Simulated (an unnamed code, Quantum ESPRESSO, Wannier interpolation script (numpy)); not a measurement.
# free-standing square Ni monolayer, spacing 2.629 A: anomalous Hall and Nernst conductivities from Wannier functions

Aim: the intrinsic anomalous Hall and Nernst conductivities of free-standing square Ni monolayer, spacing 2.629 A, and how far they are converged.

Method: PBE, plane waves, spinors with spin–orbit coupling; Wannier interpolation on the unnamed code's states.

### Step 1. Starting point

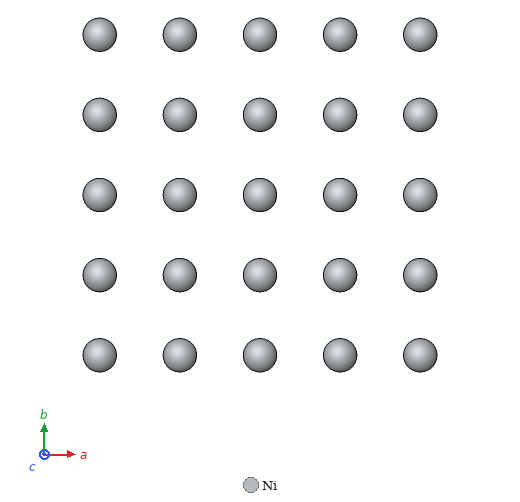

The starting structure, seen from above (nickel light grey). 4×4×1 cells are drawn. Some periodic images of atoms are drawn too.

The cell holds 1 atom: 1 Ni. Its edges and angles: a = 2.629 Å, b = 2.629 Å, c = 14.000 Å, α = 90.0°, β = 90.0°, γ = 90.0°. model lattice. Vacuum lies along c.

Structure file:

```cif
data_structure
_symmetry_space_group_name_H-M 'P 1'
_symmetry_Int_Tables_number 1
_cell_length_a 2.6290
_cell_length_b 2.6290
_cell_length_c 14.0000
_cell_angle_alpha 90.000
_cell_angle_beta 90.000
_cell_angle_gamma 90.000
_cell_volume 96.76
loop_
_atom_site_label
_atom_site_type_symbol
_atom_site_fract_x
_atom_site_fract_y
_atom_site_fract_z
_atom_site_occupancy
Ni1 Ni 0.00000 0.00000 0.50000 1
```

 

### Step 2. Self-consistent run

Anomalous and spin Hall currents need spin–orbit coupling here, so the states are spinors from the start. The run fixes the density and the energy scale for the windows of the Wannier step. With the coupling on, the direction of the moments lowers the symmetry and decides which components may be finite. A path through the zone is solved too, as a test for the model.

Starting order: parallel moments, majority spin along (0.00, 0.00, 1.00).

Contents of input.yaml:

```yaml
crystal:
  lattice:
    - [2.629, 0.0, 0.0]
    - [0.0, 2.629, 0.0]
    - [0.0, 0.0, 14.0]
  atoms:
    - { symbol: Ni, position: [0.0, 0.0, 0.5], spin: 1.0, spin_axis: [0.0, 0.0, 1.0] }
kpoints:
  mp_grid: { grid: [8, 8, 1] }
  band_path:
    path: [[0.0, 0.0, 0.0], [0.0, 0.5, 0.0], [0.5, 0.5, 0.0], [0.0, 0.0, 0.0]]
    npoints: 15
scf:
  occupations: { method: fermi_dirac, width: 0.05 }
  n_extra_bands: 10
  max_iter: 120
hamiltonian:
  xc: pbe
  pseudopotentials: { kind: nc_fr }
magnetization:
  noncollinear: true
  spin_orbit: true
basis:
  ecutwfc: 1070.0
output:
  write_bands: true
  eigenvalues: true
checkpoint:
  write: ck
```

Command:

```sh
dft run input.yaml --threads 2 --pin off --max-ram 6144MiB --backend cpu --events-out ev --progress --plain --runs-dir out
```

Numbers of over 12 decimals in the logs are rounded to 6 here.

Log:

```text
Warning: basis.ecutwfc = 1070 eV is below the records' recommended 1333.357926 eV, and the density's cutoff is lower with it unless basis.ecutrho_ratio is high enough to keep the records' density cutoff: compare with a run at a higher cutoff
scf.n_extra_bands = 10 over 18 filled bands (N_el = 18.0): the run solves 28 bands
Engine: dft, aarch64-unknown-linux-gnu
Pseudopotentials: kind: nc_fr
Pseudopotential: Ni, nc_fr, valence charge 18, recommended cutoff 1333.357926 eV (normal), Ni.nc_fr.paw (PseudoDojo's, or run here from an input of PseudoDojo's: the run reads no file of this project's for it)
Functional definition: PBE
  parameter kappa = 0.804
  parameter beta = 0.066725
  exchange = pbe_x(kappa = kappa, mu = beta*pi^2/3)
  correlation = pbe_c(beta = beta)
Crystal: 1 atoms, lattice volume = 96.763 Å³
Basis set: ecut = 1070 eV, 7615 PW (Γ)
Bands: 28, of which v1, the nominal top of the filled ones, is band 18 counted from 1 (17 counted from 0)
Symmetry: 8 space group operations + 8 with time reversal
Magnetic group: BNS 123.345 (UNI 1005), of the structure as read, at distance tolerance 4.6e-5 Å
k-points: 15 of 64 (time reversal used)
Projection manifold: j_resolved (fully-relativistic pseudo-atomic orbitals)
Non-local potential: Ni, projectors of the file, l = 0: 2, l = 1: 4, l = 2: 4
Initial density: superposition of atomic densities (neutral atoms: chi_scale 0, normalization atom)
Starting moments: Σ|m| = 1 μB on 1 of 1 site
Initial wavefunctions: pseudopotential atomic-orbital guess
Functional: x = pbe(κ = 0.804, μ = 0.219515), c = pbe(β = 0.066725)
SCF iter   1: F=—  HF=-4563.959528 eV  |F-HF|=—  |Δ(HF+E_count)|=         —  Δρ=8.40e-2  dr2=5.31e0  dr2_m=3.05e-1  ethr=3.10e-3  |M|=6.47e-1 ∫|m|=6.49e-1 μB  |m|>n=1.5e-1 m-floor=1.5e-1 τ_xc=0.0e0 mc-row=1.5e-1  β_m=0.30  ⟨swp⟩=8.8  Hψ=2628  notcnv=0  defer=13
preconditioner: auto → none  [metal: Δε(μ)=0.009 eV  Ē_g=9.216 eV  σ=0.050 eV  W_gap=0.04  n_scr=8 (ndim 8)  ℏωp=11.9 eV  f_vac=0.704  D(μ)=4.21/eV (n_scr^D=40)  sad-step TF]
SCF iter   2: F=—  HF=-4563.084211 eV  |F-HF|=—  |Δ(HF+E_count)|=   8.75e-1  Δρ=2.26e-2  dr2=2.53e-1  dr2_m=8.99e-2  ethr=3.10e-3  |M|=9.19e-1 ∫|m|=9.28e-1 μB  |m|>n=7.1e-2 m-floor=7.2e-2 τ_xc=2.6e-4 mc-row=7.2e-2  β_m=1.00  ⟨swp⟩=3.3  Hψ=1073  notcnv=0  defer=68
SCF iter   3: F=—  HF=-4563.034430 eV  |F-HF|=—  |Δ(HF+E_count)|=   4.98e-2  Δρ=1.84e-2  dr2=1.07e-1  dr2_m=2.90e-2  ethr=1.40e-3  |M|=9.74e-1 ∫|m|=1.02e0 μB  |m|>n=6.8e-2 m-floor=6.8e-2 τ_xc=8.9e-4 mc-row=6.8e-2 uncertified=2746  β_m=1.00  ⟨swp⟩=2.0  Hψ=471  notcnv=0  defer=70
SCF iter   4: F=—  HF=-4563.011944 eV  |F-HF|=—  |Δ(HF+E_count)|=   2.25e-2  Δρ=1.06e-2  dr2=2.92e-2  dr2_m=1.01e-2  ethr=5.93e-4  |M|=9.39e-1 ∫|m|=1.02e0 μB  |m|>n=7.1e-2 m-floor=7.1e-2 τ_xc=2.1e-3 mc-row=7.1e-2 uncertified=7188  β_m=0.30  ⟨swp⟩=2.3  Hψ=689  notcnv=0  defer=70
SCF iter   5: F=—  HF=-4563.017793 eV  |F-HF|=—  |Δ(HF+E_count)|=   5.85e-3  Δρ=1.08e-2  dr2=6.62e-2  dr2_m=2.64e-2  ethr=1.62e-4  |M|=1.07e0 ∫|m|=1.13e0 μB  |m|>n=7.8e-2 m-floor=1.3e-1 τ_xc=3.7e-3 mc-row=1.3e-1 uncertified=22814  β_m=1.00  ⟨swp⟩=2.3  Hψ=780  notcnv=0  defer=70
SCF iter   6: F=—  HF=-4563.013215 eV  |F-HF|=—  |Δ(HF+E_count)|=   4.58e-3  Δρ=5.41e-3  dr2=2.66e-3  dr2_m=4.67e-3  ethr=1.62e-4  |M|=1.02e0 ∫|m|=1.10e0 μB  |m|>n=3.4e-2 m-floor=3.5e-2 τ_xc=5.4e-3 mc-row=3.5e-2 uncertified=3450  β_m=0.30  ⟨swp⟩=2.0  Hψ=585  notcnv=0  defer=70
SCF iter   7: F=—  HF=-4563.013512 eV  |F-HF|=—  |Δ(HF+E_count)|=   2.96e-4  Δρ=2.71e-3  dr2=9.64e-4  dr2_m=1.96e-3  ethr=1.48e-5  |M|=1.03e0 ∫|m|=1.11e0 μB  |m|>n=3.3e-2 m-floor=3.5e-2 τ_xc=7.5e-3 mc-row=3.5e-2 uncertified=45332  β_m=1.00  ⟨swp⟩=2.1  Hψ=691  notcnv=0  defer=70
SCF iter   8: F=—  HF=-4563.014374 eV  |F-HF|=—  |Δ(HF+E_count)|=   8.63e-4  Δρ=3.07e-3  dr2=1.51e-3  dr2_m=8.26e-4  ethr=5.36e-6  |M|=1.02e0 ∫|m|=1.11e0 μB  |m|>n=0.0e0 m-floor=0.0e0 τ_xc=9.0e-3 mc-row=0.0e0 uncertified=39452  β_m=0.30  ⟨swp⟩=2.7  Hψ=610  notcnv=0  defer=70
SCF iter   9: F=—  HF=-4563.014439 eV  |F-HF|=—  |Δ(HF+E_count)|=   6.43e-5  Δρ=2.70e-3  dr2=1.13e-3  dr2_m=5.77e-4  ethr=5.36e-6  |M|=1.02e0 ∫|m|=1.11e0 μB  |m|>n=2.6e-2 m-floor=4.9e-2 τ_xc=9.3e-3 mc-row=4.9e-2 uncertified=32090  β_m=0.30  ⟨swp⟩=1.0  Hψ=390  notcnv=0  defer=70
Mixer restart at iter 9: flushing history
spin-set hold released at iteration 9 (site moments contracting): the magnetisation degrees of freedom join the quasi-Newton model from the next iteration; the mixer history was flushed
SCF iter  10: F=—  HF=-4563.014504 eV  |F-HF|=—  |Δ(HF+E_count)|=   6.51e-5  Δρ=2.03e-3  dr2=1.05e-3  dr2_m=8.75e-4  ethr=5.36e-6  |M|=9.94e-1 ∫|m|=1.09e0 μB  |m|>n=4.9e-2 m-floor=5.1e-2 τ_xc=9.5e-3 mc-row=5.1e-2 uncertified=29322  β_m=0.31  ⟨swp⟩=2.0  Hψ=482  notcnv=0  defer=70
SCF iter  11: F=—  HF=-4563.014498 eV  |F-HF|=—  |Δ(HF+E_count)|=   6.13e-6  Δρ=1.49e-3  dr2=4.06e-4  dr2_m=2.75e-4  ethr=5.36e-6  |M|=1.01e0 ∫|m|=1.10e0 μB  |m|>n=2.4e-2 m-floor=2.5e-2 τ_xc=9.5e-3 mc-row=2.5e-2 uncertified=30644  β_m=0.17  ⟨swp⟩=2.0  Hψ=476  notcnv=0  defer=70
SCF iter  12: F=—  HF=-4563.014517 eV  |F-HF|=—  |Δ(HF+E_count)|=   1.97e-5  Δρ=9.16e-4  dr2=8.50e-5  dr2_m=1.93e-4  ethr=2.25e-6  |M|=9.99e-1 ∫|m|=1.10e0 μB  |m|>n=2.7e-3 m-floor=3.2e-3 τ_xc=1.0e-2 mc-row=3.2e-3 uncertified=29492  β_m=0.42  ⟨swp⟩=1.0  Hψ=362  notcnv=0  defer=70
SCF iter  13: F=—  HF=-4563.014535 eV  |F-HF|=—  |Δ(HF+E_count)|=   1.79e-5  Δρ=3.87e-4  dr2=1.07e-5  dr2_m=4.08e-5  ethr=4.72e-7  |M|=9.90e-1 ∫|m|=1.09e0 μB  |m|>n=0.0e0 m-floor=0.0e0 τ_xc=1.1e-2 mc-row=0.0e0 uncertified=15052  β_m=0.50  ⟨swp⟩=2.7  Hψ=693  notcnv=0  defer=70
SCF iter  14: F=—  HF=-4563.014557 eV  |F-HF|=—  |Δ(HF+E_count)|=   2.15e-5  Δρ=1.54e-4  dr2=2.25e-6  dr2_m=5.67e-6  ethr=5.93e-8  |M|=9.85e-1 ∫|m|=1.09e0 μB  |m|>n=0.0e0 m-floor=0.0e0 τ_xc=1.2e-2 mc-row=0.0e0 uncertified=1312  β_m=0.75  ⟨swp⟩=2.0  Hψ=633  notcnv=0  defer=70
SCF iter  15: F=—  HF=-4563.014559 eV  |F-HF|=—  |Δ(HF+E_count)|=   2.30e-6  Δρ=8.42e-5  dr2=5.60e-7  dr2_m=1.73e-6  ethr=1.25e-8  |M|=9.84e-1 ∫|m|=1.09e0 μB  |m|>n=0.0e0 m-floor=0.0e0 τ_xc=1.2e-2 mc-row=0.0e0 uncertified=458  β_m=0.87  ⟨swp⟩=2.0  Hψ=620  notcnv=0  defer=70
SCF iter  16: F=—  HF=-4563.014560 eV  |F-HF|=—  |Δ(HF+E_count)|=   1.07e-6  Δρ=2.06e-5  dr2=9.13e-8  dr2_m=9.44e-8  ethr=5.56e-10  |M|=9.83e-1 ∫|m|=1.09e0 μB  |m|>n=0.0e0 m-floor=0.0e0 τ_xc=1.2e-2 mc-row=0.0e0 uncertified=248  β_m=0.88  ⟨swp⟩=11.4  Hψ=2428  notcnv=0
SCF iter  17: F=—  HF=-4563.014560 eV  |F-HF|=—  |Δ(HF+E_count)|=   1.95e-8  Δρ=9.63e-6  dr2=2.77e-8  dr2_m=2.25e-8  ethr=5.07e-10  |M|=9.84e-1 ∫|m|=1.09e0 μB  |m|>n=0.0e0 m-floor=0.0e0 τ_xc=1.2e-2 mc-row=0.0e0 uncertified=238  β_m=0.94  ⟨swp⟩=4.1  Hψ=1145  notcnv=0
SCF iter  18: F=-4563.014560 eV  HF=-4563.014560 eV  |F-HF|=3.21e-9  |Δ(HF+E_count)|=   4.00e-9  Δρ=2.53e-6  dr2=4.31e-9  dr2_m=1.52e-9  ethr=1.54e-10  |M|=9.84e-1 ∫|m|=1.09e0 μB  |m|>n=0.0e0 m-floor=0.0e0 τ_xc=1.3e-2 mc-row=0.0e0 uncertified=254  ⟨swp⟩=3.4  Hψ=1029  notcnv=0
SCF 1 converged in 18 iterations: F = -4563.014560 eV  dr2 = 4.31e-9
NSCF: frozen V_eff on 46 k-points
SCF converged after 18 iterations
Magnetization: |M| = 0.9836 μB,  M = (-0.0000, +0.0000, +0.9836) μB
Absolute magnetization: 1.0922 μB (∫|m|)
  site 0: m = (-0.0000, +0.0000, +1.0326) μB, |m| = 1.0326 μB  (R = 1.08 Å)
Free energy (F): -4563.014560 eV
Harris-Foulkes:  -4563.014560 eV  (|F-HF|=3.21e-9)
Internal energy: -4562.987346 eV  (E = F + TS)
E sigma→0 (E₀):  -4563.000953 eV
Entropy (-TS):   -0.027215 eV (-27.215 meV/atom)
Fermi energy:    -2.315930 eV
--- Per-component energies (eV) ---
  E_band       = -638.088856
  E_kinetic    = 2153.084441
  E_local      = -12330.020624  (includes V_loc(G=0)·N_el)
  E_nonlocal   = -725.307818
  E_hartree    = 5432.157738
  E_xc         = -580.293837
  E_vxc        = -600.166847  (∫ρ·V_xc dr)
  E_ewald      = 1487.392754
  E_smearing   = -0.027215  (= −TS)
  E_closure    = -0.000000  (closes the sum)
  Σ components = -4563.014560   (vs F -4563.014560, Δ=0.00e0)
--- Band table (eV; the first three rows and the last of 15) ---
  k-point 0: bands = [... 14 lower, -3.4266, -3.2918, -3.1046, -2.1446, -2.0536, -2.0284, -0.8353, -0.7889, ... 6 higher]
  k-point 1: bands = [... 14 lower, -3.4580, -3.3732, -3.0406, -2.4124, -2.1202, -2.0808, -0.3255, -0.2849, ... 6 higher]
  k-point 2: bands = [... 14 lower, -3.4555, -3.4298, -2.8713, -2.8518, -2.3322, -2.0526, 0.8706, 0.9399, ... 6 higher]
  k-point 14: bands = [... 14 lower, -2.8772, -2.7218, -2.4155, -1.7181, 3.6989, 3.7347, 3.8278, 3.8621, ... 6 higher]
```

It took 56 s on 2 threads of Arm Neoverse V2, shared host; peak memory 0.83 GiB; 1.9 min of CPU time.

This step gave:

| Quantity | Value |
| --- | --- |
| Fermi energy | -2.316 eV |
| magnetization | 0.9836 μB |

Spin moment about the atom, smooth weight 0.5 Å wide by atom:

```csv
atom,x (μB),y (μB),z (μB),size
Ni1,0.000,0.000,0.988,0.988
```

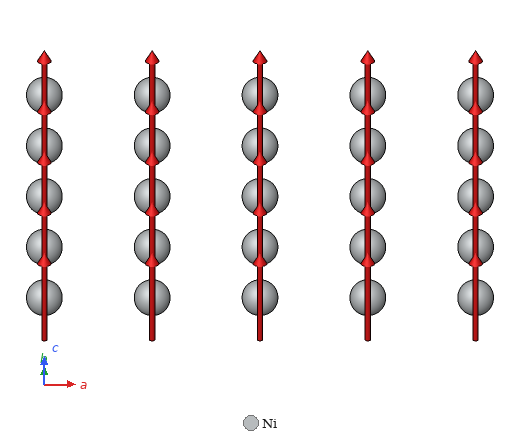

Spin moment about the atom, smooth weight 0.5 Å wide as arrows, the longest 0.988 μB. 4×4×1 cells are drawn. Some periodic images of atoms are drawn too.

The run ends ferromagnetic, in the typed pattern.

The cutoff lies under the one recommended for these potentials, to save time; total energies need not be converged at it.

### Step 3. Wannier functions

The dense sums are done on a tight-binding model made from this coarse mesh. The frozen window covers the Fermi energy, where the model has to be best; the outer window reaches high to give the trial orbitals states to project on.

Trial orbitals: Ni 4s, Ni 4p and Ni 3d (18 spinor functions). The windows are counted from the Fermi energy of the run before: outer to 38.0 eV above it, frozen to 3.0 eV.

input.yaml, the sections that differ from step 2:

```yaml
kpoints:
  mp_grid: { grid: [8, 8, 1] }
checkpoint:
  read: ck
  post_process_only: true
output:
  wannier:
    kmesh: [5, 5, 1]
    projections:
      - { species: Ni, l: s, shell: 4 }
      - { species: Ni, l: p, shell: 4 }
      - { species: Ni, l: d, shell: 3 }
    seedname: w
    disentanglement:
      window: [-6.74, 35.68]
      frozen_window: [-6.74, 0.68]
      conv_tol: 1.0e-07
      mix: 0.5
    minimise: true
    conv_tol: 1.0e-05
    max_iter: 1500
    write_tb: true
    ahc: { kmesh: [20, 20, 1], sigma_tolerance_s_per_cm: 25.0 }
# crystal, scf, hamiltonian, magnetization, basis: as in step 2
```

Log:

```text
[...]
Ni: the file doesn't list 4p, so it is added from the neutral free atom
[...]
Crystal: 1 atoms, lattice volume = 96.763 Å³
Basis set: ecut = 1070 eV, 7615 PW (Γ)
Bands: 28, of which v1, the nominal top of the filled ones, is band 18 counted from 1 (17 counted from 0)
Symmetry: 8 space group operations + 8 with time reversal
[...]
k-points: 15 of 64 (time reversal used)
Projection manifold: j_resolved (fully-relativistic pseudo-atomic orbitals)
[...]
Stability of the state it starts from, as read at its close in the noncollinear treatment: not read negative (Ritz values of 1 − χ₀K, real part plus size of imaginary part, from 0.29 to 0.33, by its mixing steps under the symmetry group of the SCF that read it)
Starting moments: Σ|m| = 1 μB on 1 of 1 site; this step starts from the density that it was given
[...]
NSCF: frozen V_eff on 15 k-points
SCF 1: post-processed at a frozen density
[...]
WARN: eigensolver did not converge (k=2): 2 band(s) unlocked after 20 sweeps at ethr=2.37e-12 eV (storage-precision floor; scheduled 1.00e-12 eV) (lowest unlocked band 26, counted from 0; max residual 9.00e-6 eV among the unlocked bands, 9.00e-6 eV over every band; other slots of this pass that fall short are told together in one closing line; warning suppressed until the next SCF loop or pass starts)
WARN: eigensolver did not converge in 5 slots of this pass, the one above among them; of largest residual over every band (k=7): 2 band(s) unlocked (lowest unlocked band 26, counted from 0; max residual 4.38e-4 eV among the unlocked bands, 4.38e-4 eV over every band); of lowest unlocked band (k=2): band 26
the Wannier pass solved 9 of the 25 points of its mesh, and has the states at the others by symmetry: states obtained by the crystal's operations at points that were solved too leave a residual of 5.23e-13 eV (read by the count's bands and the next), within 1.11e-5 eV
[...]
post-processed at a frozen density (a non-self-consistent diagonalisation pass)
Frozen density: held to its close (this run's Kohn–Sham map moves it by 0.984 times the closing residual that it is held to, a close tighter than 2.5e-8 e/Å³ being held as that figure; up to 4 times is held)
Magnetization: |M| = 0.9836 μB,  M = (-0.0000, -0.0000, +0.9836) μB
Absolute magnetization: 1.0922 μB (∫|m|)
  site 0: m = (+0.0000, -0.0000, +1.0326) μB, |m| = 1.0326 μB  (R = 1.08 Å)
Free energy (F): -4563.014560 eV
[...]
Internal energy: -4562.987346 eV  (E = F + TS)
E sigma→0 (E₀):  -4563.000953 eV
Entropy (-TS):   -0.027215 eV (-27.215 meV/atom)
Fermi energy:    -2.315930 eV
[...]
--- Band table (eV; the first three rows and the last of 15) ---
  k-point 0: bands = [... 14 lower, -3.4266, -3.2918, -3.1046, -2.1446, -2.0536, -2.0284, -0.8353, -0.7889, ... 6 higher]
  k-point 1: bands = [... 14 lower, -3.4580, -3.3732, -3.0406, -2.4124, -2.1202, -2.0808, -0.3255, -0.2849, ... 6 higher]
  k-point 2: bands = [... 14 lower, -3.4555, -3.4298, -2.8713, -2.8518, -2.3322, -2.0526, 0.8706, 0.9399, ... 6 higher]
  k-point 14: bands = [... 14 lower, -2.8772, -2.7218, -2.4155, -1.7181, 3.6989, 3.7347, 3.8278, 3.8621, ... 6 higher]
Wannier search: line search 1 of at most 1500: gauge-dependent spread (as the search counts it) 7.6256126 Å², largest recent change 1.9e0 Å² and fall left 3.1e-2 Å² against conv_tol 1.0e-5 Å², 0 stops escaped
WARN: <dir> by an estimate from the overlaps, the levels of the selected subspace lie 0.028 eV from the frozen bands on average, midway between mesh points. Up to 0.02 eV counts as a good interpolation. More projections, another frozen window or a finer output.wannier.kmesh can bring them closer
```

Elapsed: 4.4 min, on 2 threads; peak memory 1.9 GiB; 8.6 min of CPU time.

Numbers from this step:

```
gauge-invariant spread                         : 12.72 Å²
total spread                                   : 16.07 Å²
line searches of the spread                    : 44
subspace iterations                            : 63
mean miss of frozen states between mesh points : 0.02839 eV
```

w.ahc.toml

```text
mesh = [20, 20, 1]
sigma_tolerance_s_per_cm = 25.0
# the errors of sigma are of its sum over the zone: they say nothing of the Wannier model that is summed
dis_n_iter = 63
dis_converged = true
minimise_n_iter = 44
minimise_converged = true
minimise_end = "settled"
b_vectors_match_mmn = true
fermi_source = "both-meshes"

[[fermi]]
fermi_ev = -2.3109
sigma_source = "wannier-interpolation"
sigma_s_per_cm = [-0.0008, 0.0010, 199.8972]

[fermi.scan]
fermi_ev = -2.3109
bz_sum = "stratified"
sigma_s_per_cm = [-0.0008, 0.0010, 199.8972]
sigma_error_s_per_cm = [0.0001, 0.0001, 2.5669]
stratified_sigma_s_per_cm = [-0.0008, 0.0010, 199.8972]
stratified_standard_error_s_per_cm = [0.0001, 0.0001, 2.5669]
near_crossing_error_s_per_cm = 1.9269
filled_states_min_max = [9, 12]
cells_refined = 0

[fermi.scan.terms_ang2]
omega_bar = [0.0000, -0.0000, -0.0021]
d_a = [-0.0000, -0.0000, -0.0057]
d_d = [0.0000, 0.0000, -0.7867]
```

The run warns that some states missed the solver's threshold; the test on the path below shows whether that reached the model.

[end of part 1 of 2]

[Logs and program files are shortened in this print: banners, set-up blocks, solver, clock and traceback lines can be left out without a mark of their own.]

[Logs are printed without paths, hosts, clocks, repeated set-up lines and the standing remarks that a program may print on its own settings, such as how far it seeks lower states.]

[Hosts, paths, dates, database ids (printed as entryN), source tags and the programs' standing remarks are cut or masked in the printed files.]

[Where a cell is said to come from a database of computed structures, the database is the Materials Project.]

[Lattice constants of own cells that a recipe calls measured were typed without a cited source.]

[This study's Quantum ESPRESSO runs used version 7.5.]
